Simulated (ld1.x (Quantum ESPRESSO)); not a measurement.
**Eu: generating and testing a TM potential**

Task: generate the file, and judge it by its errors in other configurations, its logarithmic derivatives, its ghosts and its cutoff.

Program: ld1.x (Quantum ESPRESSO) 7.5. Reference atom: PBE, scalar-relativistic, spherical and spin-unpolarised. All values are calculated.

### Step 1. The design

Typed settings, in words:

```
element                 : europium (Eu, Z = 63)
type                    : norm-conserving Troullier–Martins (Kleinman–Bylander form)
frozen core             : [Xe]
valence charge          : 9
reference configuration : 4f7 5d0 6s2 6p0
partial waves           : 6s (bound): rc 2.65 bohr; 6p (bound, empty): rc 3.20 bohr; 5d (bound, empty): rc 3.20 bohr; 4f (bound): rc 0.85 bohr
local potential         : all-electron potential smoothed inside 3.10 bohr (lloc = -1)
core correction         : a·sin(br)/r model core, default radius (core density twice the valence density)
```

### Step 2. Generating the potential

Input file Eu.in:

```
 &input
   title='Eu', zed=63., rel=1, dft='PBE', iswitch=3,
   config='[Xe] 4f7 5d0 6s2 6p0',
   nld=4, rlderiv=3.50, eminld=-2.0, emaxld=5.0, deld=0.02
 /
 &inputp
   pseudotype=2, tm=.true., lloc=-1, rcloc=3.10,
   nlcc=.true.,
   file_pseudopw='Eu.UPF', file_wfcaegen='ae.wfc', file_wfcncgen='nc.wfc', file_beta='beta', file_chi='chi'
 /
4
6S  1  0   2.00   0.00  2.65  2.65  0.0
6P  2  1   0.00   0.00  3.20  3.20  0.0
5D  3  2   0.00   0.00  3.20  3.20  0.0
4F  4  3   7.00   0.00  0.85  0.85  0.0
 &test
   configts(1)='4f7 5d0 6s2 6p0'
 /
```

Run with:

```bash
$ ld1.x < Eu.in > Eu.out
```

Output in Eu.out (without the banner and most projector matrices):

```text
     Program LD1 v.7.5
     --------------------------- All-electron run ----------------------------

     Eu
     scalar relativistic calculation

     atomic number is 63.00
     dft =PBE   lsd =0 sic =0 latt =0  beta=0.20 tr2=1.0E-14
     Exchange-correlation= PBE
                           (   1   4   3   4   0   0   0)
     mesh =1261 r(mesh) = 100.16965 a.u. xmin = -7.00 dx = 0.01250
     1 Ry =  13.60569312 eV, c = 137.03599908

     n l     nl                  e(Ry)          e(Ha)          e(eV)
     1 0     1S 1( 2.00)     -3555.2366     -1777.6183    -48371.4578
     2 0     2S 1( 2.00)      -583.8115      -291.9057     -7943.1601
     2 1     2P 1( 6.00)      -520.1192      -260.0596     -7076.5819
     3 0     3S 1( 2.00)      -128.4701       -64.2351     -1747.9252
     3 1     3P 1( 6.00)      -108.6520       -54.3260     -1478.2859
     4 0     4S 1( 2.00)       -25.5039       -12.7520      -346.9986
     4 1     4P 1( 6.00)       -18.9862        -9.4931      -258.3200
     3 2     3D 1(10.00)       -82.1721       -41.0860     -1118.0082
     5 0     5S 1( 2.00)        -3.2828        -1.6414       -44.6643
     5 1     5P 1( 6.00)        -1.7473        -0.8736       -23.7732
     4 2     4D 1(10.00)        -9.9095        -4.9548      -134.8257
     4 3     4F 1( 7.00)        -0.1997        -0.0998        -2.7164
     5 2     5D 1( 0.00)        -0.1144        -0.0572        -1.5568
     6 0     6S 1( 2.00)        -0.2663        -0.1331        -3.6227
     6 1     6P 1( 0.00)        -0.0879        -0.0440        -1.1962

     final scf error:  7.6E-16 reached in  30 iterations

     Etot =  -21688.134433 Ry,  -10844.067217 Ha, -295082.101508 eV

     Ekin =   23237.148930 Ry,   11618.574465 Ha,  316157.517392 eV
     Encl =  -52865.583343 Ry,  -26432.791672 Ha, -719272.903739 eV
     Eh   =    8424.299131 Ry,    4212.149565 Ha,  114618.428746 eV
     Exc  =    -483.999150 Ry,    -241.999575 Ha,   -6585.143907 eV

     normalization and overlap integrals

     s(1S/1S) =  1.000000  <r> =   0.0223  <r2> =    0.0007  r(max) =   0.0142
     s(2S/2S) =  1.000000  <r> =   0.0951  <r2> =    0.0107  r(max) =   0.0806
     s(2P/2P) =  1.000000  <r> =   0.0839  <r2> =    0.0086  r(max) =   0.0652
     s(3S/3S) =  1.000000  <r> =   0.2495  <r2> =    0.0711  r(max) =   0.2275
     s(3P/3P) =  1.000000  <r> =   0.2480  <r2> =    0.0713  r(max) =   0.2247
     s(4S/4S) =  1.000000  <r> =   0.5660  <r2> =    0.3615  r(max) =   0.5256
     s(4P/4P) =  1.000000  <r> =   0.5994  <r2> =    0.4086  r(max) =   0.5526
     s(3D/3D) =  1.000000  <r> =   0.2259  <r2> =    0.0600  r(max) =   0.1839
     s(5S/5S) =  1.000000  <r> =   1.3808  <r2> =    2.1470  r(max) =   1.2298
     s(5P/5P) =  1.000000  <r> =   1.6302  <r2> =    3.0277  r(max) =   1.4111
     s(4D/4D) =  1.000000  <r> =   0.6541  <r2> =    0.4967  r(max) =   0.5737
     s(4F/4F) =  1.000000  <r> =   0.9778  <r2> =    1.3493  r(max) =   0.5956
     s(5D/5D) =  1.000000  <r> =   3.3753  <r2> =   14.4915  r(max) =   2.1584
     s(6S/6S) =  1.000000  <r> =   4.2666  <r2> =   20.7166  r(max) =   3.6034
     s(6P/6P) =  1.000000  <r> =   6.0331  <r2> =   41.9713  r(max) =   4.9252

     ------------------------ End of All-electron run ------------------------

     --------------------- Generating NC pseudopotential ---------------------

      Generating local potential from pseudized AE potential:
      Matching radius rcloc =   3.1000

      Local pseudo, rcloc= 3.101 Estimated cut-off energy=     2.54 Ry

      Computing core charge for nlcc:

       r > 2.51 : true rho core
       r < 2.51 : rho core = a sin(br)/r    a=   1.17  b=   1.09

      Integrated core pseudo-charge :   3.37

      Wfc   6S  rcut= 2.669  Using Troullier-Martins method

      Wfc   6P  rcut= 3.180  Using Troullier-Martins method

      Wfc   5D  rcut= 3.180  Using Troullier-Martins method

      Wfc   4F  rcut= 0.845  Using Troullier-Martins method

     ------------------- End of pseudopotential generation -------------------

     [... the all-electron block is printed once more ...]


     Computing logarithmic derivative in   3.49256
     Computing logarithmic derivative in   3.49256
     Computing the partial wave expansion
     R is outside the sphere for l=    0 j= 0.00
     R is outside the sphere for l=    1 j= 0.00
     R is outside the sphere for l=    2 j= 0.00
     R is outside the sphere for l=    3 j= 0.00

     ---------------------- Testing the pseudopotential ----------------------

     Eu
     scalar relativistic calculation

     atomic number is 63.00   valence charge is  9.00
     dft =PBE   lsd =0 sic =0 latt =0  beta=0.20 tr2=1.0E-14
     mesh =1261 r(mesh) = 100.16965 xmin = -7.00 dx = 0.01250

     n l     nl             e AE (Ry)        e PS (Ry)    De AE-PS (Ry)
     4 3     4F   1( 7.00)       -0.19965       -0.19933       -0.00032
     3 2     5D   1( 0.00)       -0.11443       -0.11443       -0.00000
     1 0     6S   1( 2.00)       -0.26626       -0.26626       -0.00000
     2 1     6P   1( 0.00)       -0.08792       -0.08792       -0.00000

     eps = 6.3E-15  iter =  8

     Etot =  -21688.134433 Ry,  -10844.067217 Ha, -295082.101508 eV
     Etotps =   -57.345868 Ry,     -28.672934 Ha,    -780.230276 eV

     Ekin =     222.989343 Ry,     111.494671 Ha,    3033.924570 eV
     Encl =    -126.234137 Ry,     -63.117069 Ha,   -1717.502934 eV
     Ehrt =      56.067941 Ry,      28.033971 Ha,     762.843206 eV
     Ecxc =     -14.171473 Ry,      -7.085736 Ha,    -192.812707 eV
     (Ecc =      -2.059668 Ry,      -1.029834 Ha,     -28.023213 eV)
     Epseu=    -195.997542 Ry,     -97.998771 Ha,   -2666.682412 eV

     ---------------------- End of pseudopotential test ----------------------
```

Wall time 2.8 s (1 thread of Neoverse-V1, shared host). This counts the later configuration tests of the new file too.

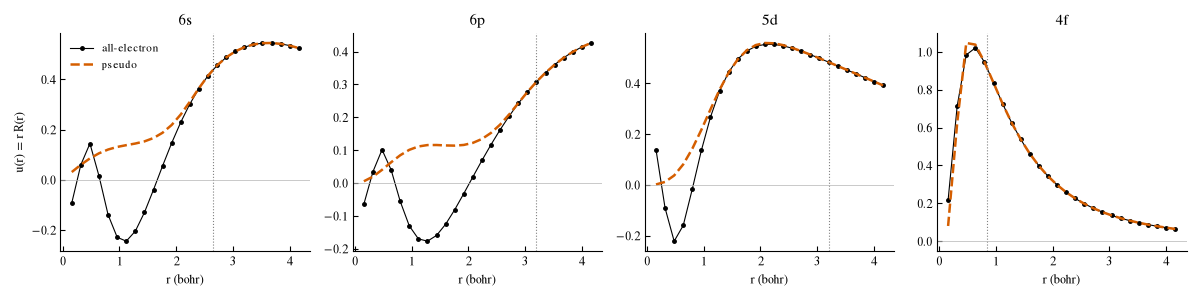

All-electron and pseudo partial waves (6s, 6p, 5d, 4f), with the matching radii dotted. The curves join 26 sampled radii, too few to resolve the innermost nodes.

[end of part 1 of 2]
